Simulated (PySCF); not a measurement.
GeH (charge −1, triplet)

```xyz
2

Ge    0.0000    0.0000   -0.0220
H     0.0000    0.0000    1.6160
```

All numbers below come from PySCF 2.14.0, PBE0/aug-cc-pVDZ(-PP), non-relativistic Hamiltonian with scalar-relativistic core potentials where named, at a bond length of 1.638 Å.

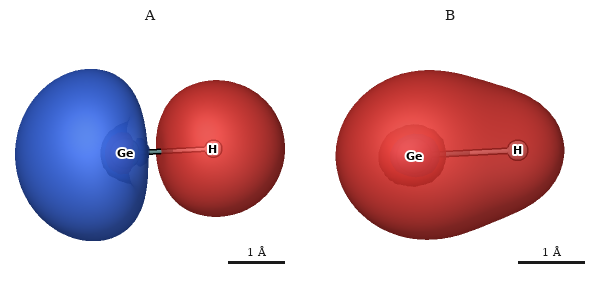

Figure 1. Two frontier β-spin orbitals, each drawn at the value that holds 80 % of its norm (red and blue are the two phases), in no order; of a degenerate pair one member is drawn.

Label each orbital by symmetry, say whether it is occupied, and order them by energy.

Answer. Orbital B: σ, occupied in this spin, −6.77 eV; mainly on Ge (80 %).
Orbital A: σ, occupied in this spin, −1.42 eV; shared between the atoms (Ge 70 %, H 30 %).

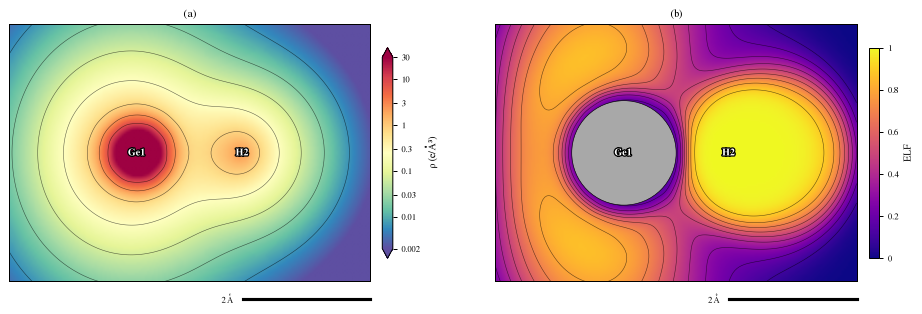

Figure 2. (a) total electron density; (b) ELF on a plane that holds the molecular axis. Grey discs cover the atomic cores in the ELF map.

What do the fields say about this system?

Answer.
- The plane passes through Ge and H nuclei.
- Ge–H (1.64 Å): the density is about 0.79 e/Å³ at the midpoint; the ELF climbs to about 1 towards the hydrogen.

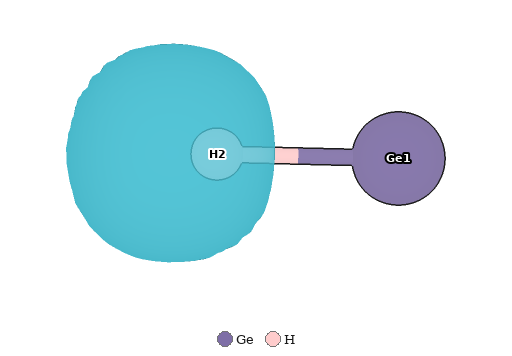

Figure 3. Isosurface of the ELF at 0.9 (cyan), seen from one side. Core shells and regions of very low density are left out.

What do the ELF domains correspond to?

Answer. The ELF exceeds this value in one region around a hydrogen nucleus.
